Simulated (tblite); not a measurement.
**Saddle-point search, with input and output: C3H8BBrSi**

C3H8BBrSi, SMILES C=C(C)B[SiH2]Br, computed with GFN2-xTB saddle search (eigenvector following) and harmonic vibrations, gas phase (tblite 0.8.0).

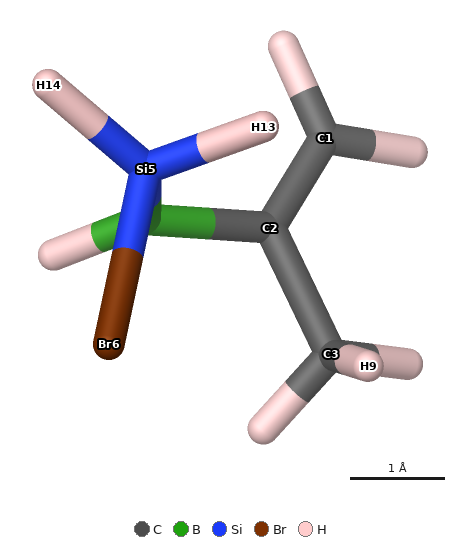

Fig. 1: The structure as given in the input (stick view, seen at a tilt; atoms are numbered from 1 in the order of the input). Bond lengths as drawn: Br–Si 2.26 Å, B–C 1.55 Å, B–H 1.17 Å, B–Si 1.95 Å, C–C 1.33 to 1.51 Å, C–H 1.08 to 1.09 Å and H–Si 1.46 Å.

**Input**
```
{"job": {"xc": "GFN2-xTB", "basis": "xTB", "kind": "saddle"}, "charge": 0, "multiplicity": 1}
C     -1.652996    -1.029085     0.640128
C     -0.705300    -0.531903    -0.144217
C     -1.065782     0.327291    -1.336495
B      0.827895    -0.691058     0.021873
Si     1.830580     0.623031     1.064690
Br     2.959162     1.858292    -0.447178
H     -1.421602    -1.633805     1.502305
H     -2.701433    -0.868188     0.445431
H     -0.818369     1.369873    -1.134712
H     -2.129722     0.256913    -1.549479
H     -0.503971     0.019995    -2.217260
H      1.374297    -1.533035    -0.586193
H      1.103737     1.667345     1.790700
H      2.903503     0.164334     1.950408
```

The first line tells a small driver script what to run in tblite; the rest is the geometry in Å.

Launched with:
```bash
OMP_NUM_THREADS=1 python <driver script> task.json out
```

**The program's output**
```
step      E/eV     max force
  0    -477.33447   0.0229
  1    -477.33747   0.0978
  2    -477.33628   0.0279
  3    -477.33727   0.0095
  4    -477.33839   0.0803
  5    -477.33762   0.0150
  6    -477.33811   0.0107
  7    -477.33880   0.0211
  8    -477.33936   0.0266
  9    -477.33985   0.0193
 10    -477.34038   0.0164
 11    -477.34100   0.0160
 12    -477.34150   0.0461
 13    -477.34131   0.0077
 14    -477.34164   0.0151
 15    -477.34188   0.0177
 16    -477.34204   0.0110
 17    -477.34207   0.0049
 18    -477.34208   0.0017
lowest wavenumbers (cm-1): -79.3 24.0 70.4 116.1 135.4 171.4
```

**Trajectory as extended XYZ (Å, eV, eV/Å), 8 of the 12 frames kept, from step=0 to step=18**
```
14
Properties=species:S:1:pos:R:3:forces:R:3 step=0 energy=-477.33447
C    -1.6530   -1.0291    0.6401   -0.0090  -0.0110  -0.0060
C    -0.7053   -0.5319   -0.1442    0.0000   0.0190  -0.0070
C    -1.0658    0.3273   -1.3365   -0.0050  -0.0220   0.0040
B     0.8279   -0.6911    0.0219    0.0090   0.0000   0.0060
Si    1.8306    0.6230    1.0647    0.0030   0.0000   0.0040
Br    2.9592    1.8583   -0.4472   -0.0120  -0.0070   0.0100
H    -1.4216   -1.6338    1.5023    0.0070   0.0030  -0.0030
H    -2.7014   -0.8682    0.4454   -0.0020   0.0000   0.0020
H    -0.8184    1.3699   -1.1347    0.0070   0.0050  -0.0040
H    -2.1297    0.2569   -1.5495   -0.0030   0.0100  -0.0020
H    -0.5040    0.0200   -2.2173   -0.0130   0.0000  -0.0120
H     1.3743   -1.5330   -0.5862    0.0040  -0.0030   0.0080
H     1.1037    1.6673    1.7907    0.0050   0.0020   0.0030
H     2.9035    0.1643    1.9504    0.0090   0.0030  -0.0040
14
Properties=species:S:1:pos:R:3:forces:R:3 step=3 energy=-477.33727
C    -1.6580   -1.0387    0.6202    0.0020   0.0000  -0.0030
C    -0.7050   -0.5277   -0.1494    0.0000   0.0000   0.0000
C    -1.0592    0.3367   -1.3384   -0.0020  -0.0020   0.0000
B     0.8250   -0.6977    0.0487    0.0030  -0.0060  -0.0020
Si    1.8330    0.6255    1.0754    0.0030  -0.0010   0.0000
Br    2.8906    1.8769   -0.4743   -0.0080   0.0000   0.0030
H    -1.4303   -1.6490    1.4796    0.0000   0.0000  -0.0010
H    -2.7054   -0.8793    0.4195   -0.0010   0.0010  -0.0010
H    -0.7629    1.3700   -1.1548    0.0070  -0.0020  -0.0030
H    -2.1303    0.3092   -1.5250    0.0030   0.0050   0.0030
H    -0.5341   -0.0017   -2.2305   -0.0050  -0.0030  -0.0030
H     1.3729   -1.5665   -0.5201   -0.0040   0.0050   0.0070
H     1.1183    1.6584    1.8287   -0.0010  -0.0010   0.0030
H     2.9456    0.1839    1.9204    0.0010   0.0020  -0.0040
14
Properties=species:S:1:pos:R:3:forces:R:3 step=4 energy=-477.33839
C    -1.6597   -1.0389    0.6139   -0.0030  -0.0020   0.0020
C    -0.7030   -0.5280   -0.1511    0.0030   0.0040  -0.0020
C    -1.0513    0.3377   -1.3404   -0.0050   0.0350  -0.0370
B     0.8253   -0.7036    0.0579   -0.0010   0.0010  -0.0010
Si    1.8313    0.6242    1.0807    0.0140   0.0080   0.0040
Br    2.8423    1.9012   -0.4814   -0.0130  -0.0070   0.0130
H    -1.4363   -1.6518    1.4725   -0.0010   0.0000  -0.0010
H    -2.7062   -0.8760    0.4105    0.0000   0.0010   0.0000
H    -0.7114    1.3633   -1.1757   -0.0230  -0.0740  -0.0210
H    -2.1286    0.3473   -1.5034    0.0710   0.0080   0.0050
H    -0.5575   -0.0315   -2.2409   -0.0390   0.0280   0.0520
H     1.3734   -1.5794   -0.4989    0.0000  -0.0030   0.0020
H     1.1147    1.6415    1.8542    0.0060  -0.0080  -0.0030
H     2.9669    0.1940    1.9020   -0.0120   0.0080  -0.0130
14
Properties=species:S:1:pos:R:3:forces:R:3 step=8 energy=-477.33936
C    -1.6608   -1.0394    0.6099   -0.0010   0.0000   0.0000
C    -0.7013   -0.5287   -0.1518    0.0010   0.0010   0.0000
C    -1.0455    0.3388   -1.3409   -0.0010   0.0120  -0.0130
B     0.8258   -0.7080    0.0630    0.0000   0.0000   0.0000
Si    1.8299    0.6239    1.0825    0.0050   0.0040   0.0020
Br    2.8116    1.9170   -0.4838   -0.0080  -0.0020   0.0050
H    -1.4404   -1.6548    1.4675   -0.0010   0.0000   0.0000
H    -2.7064   -0.8733    0.4052    0.0000   0.0010  -0.0010
H    -0.6778    1.3551   -1.1903   -0.0060  -0.0250  -0.0070
H    -2.1231    0.3745   -1.4884    0.0240   0.0030   0.0010
H    -0.5760   -0.0487   -2.2451   -0.0120   0.0090   0.0170
H     1.3738   -1.5892   -0.4854   -0.0010  -0.0010   0.0020
H     1.1118    1.6305    1.8680    0.0030  -0.0050   0.0000
H     2.9782    0.2023    1.8895   -0.0030   0.0040  -0.0060
14
Properties=species:S:1:pos:R:3:forces:R:3 step=9 energy=-477.33985
C    -1.6623   -1.0384    0.6074    0.0000   0.0000   0.0000
C    -0.7001   -0.5292   -0.1520    0.0000   0.0010   0.0000
C    -1.0402    0.3391   -1.3417   -0.0010   0.0080  -0.0080
B     0.8260   -0.7121    0.0674    0.0000  -0.0010  -0.0010
Si    1.8292    0.6228    1.0841    0.0060   0.0040   0.0010
Br    2.7837    1.9309   -0.4869   -0.0080  -0.0030   0.0060
H    -1.4450   -1.6552    1.4649   -0.0010   0.0010  -0.0010
H    -2.7072   -0.8694    0.4010    0.0000   0.0010  -0.0010
H    -0.6546    1.3497   -1.1998   -0.0050  -0.0180  -0.0050
H    -2.1180    0.3916   -1.4804    0.0180   0.0020   0.0000
H    -0.5851   -0.0606   -2.2477   -0.0080   0.0060   0.0120
H     1.3735   -1.5972   -0.4751   -0.0010   0.0000   0.0020
H     1.1103    1.6195    1.8814    0.0030  -0.0050   0.0000
H     2.9897    0.2083    1.8772   -0.0040   0.0040  -0.0070
14
Properties=species:S:1:pos:R:3:forces:R:3 step=13 energy=-477.34131
C    -1.6747   -1.0321    0.5965    0.0000   0.0010   0.0000
C    -0.6981   -0.5312   -0.1501    0.0000   0.0000   0.0000
C    -1.0157    0.3416   -1.3427    0.0000   0.0000   0.0000
B     0.8227   -0.7316    0.0920    0.0010  -0.0010  -0.0010
Si    1.8323    0.6176    1.0841    0.0050   0.0030   0.0010
Br    2.6575    1.9866   -0.5082   -0.0050  -0.0030   0.0050
H    -1.4745   -1.6522    1.4557   -0.0010   0.0010   0.0000
H    -2.7150   -0.8496    0.3790    0.0000   0.0010   0.0000
H    -0.6013    1.3409   -1.2088    0.0000  -0.0010   0.0000
H    -2.0914    0.4235   -1.4800    0.0010   0.0000  -0.0010
H    -0.5746   -0.0761   -2.2471    0.0010   0.0000   0.0000
H     1.3626   -1.6422   -0.4148   -0.0020   0.0010   0.0020
H     1.1217    1.5717    1.9389    0.0030  -0.0040  -0.0010
H     3.0486    0.2332    1.8055   -0.0040   0.0030  -0.0050
14
Properties=species:S:1:pos:R:3:forces:R:3 step=14 energy=-477.34164
C    -1.6794   -1.0270    0.5944    0.0010   0.0010  -0.0010
C    -0.6980   -0.5310   -0.1493   -0.0010  -0.0010   0.0000
C    -1.0079    0.3409   -1.3444    0.0000  -0.0010   0.0000
B     0.8210   -0.7377    0.1000    0.0010  -0.0020  -0.0020
Si    1.8349    0.6145    1.0838    0.0100   0.0070   0.0030
Br    2.6138    2.0065   -0.5129   -0.0060  -0.0070   0.0100
H    -1.4850   -1.6459    1.4557   -0.0010   0.0010  -0.0010
H    -2.7182   -0.8404    0.3728    0.0010   0.0000   0.0000
H    -0.5963    1.3410   -1.2077    0.0000   0.0000   0.0000
H    -2.0828    0.4210   -1.4899    0.0020   0.0000   0.0000
H    -0.5594   -0.0760   -2.2455    0.0000   0.0000   0.0010
H     1.3569   -1.6571   -0.3954   -0.0030   0.0020   0.0030
H     1.1299    1.5525    1.9612    0.0060  -0.0060  -0.0050
H     3.0704    0.2387    1.7773   -0.0110   0.0050  -0.0090
14
Properties=species:S:1:pos:R:3:forces:R:3 step=18 energy=-477.34208
C    -1.6909   -1.0105    0.5898    0.0000   0.0000   0.0000
C    -0.6979   -0.5292   -0.1485    0.0000   0.0000   0.0000
C    -0.9899    0.3368   -1.3523    0.0000   0.0000   0.0000
B     0.8157   -0.7521    0.1195    0.0000   0.0000   0.0000
Si    1.8441    0.6070    1.0795    0.0010   0.0010   0.0000
Br    2.5026    2.0666   -0.5089    0.0000  -0.0010   0.0010
H    -1.5105   -1.6235    1.4583    0.0000   0.0000   0.0000
H    -2.7256   -0.8143    0.3578    0.0000   0.0000   0.0000
H    -0.5926    1.3416   -1.2084    0.0000   0.0000   0.0000
H    -2.0619    0.4050   -1.5220    0.0000   0.0000   0.0000
H    -0.5168   -0.0763   -2.2424    0.0000   0.0000   0.0000
H     1.3386   -1.6976   -0.3389    0.0000   0.0010   0.0000
H     1.1599    1.4958    2.0215    0.0010  -0.0010  -0.0010
H     3.1252    0.2507    1.6950   -0.0010   0.0000  -0.0010
```

**Results in brief**

- outcome: converged
- total energy: −477.3421 eV
- point group: C1
- hardware: 1 CPU thread, shared host
- wall time: 5.3 s
- peak memory: 0.19 GiB

Hardware used: one thread of Arm Neoverse V1. The machine was shared with other jobs.
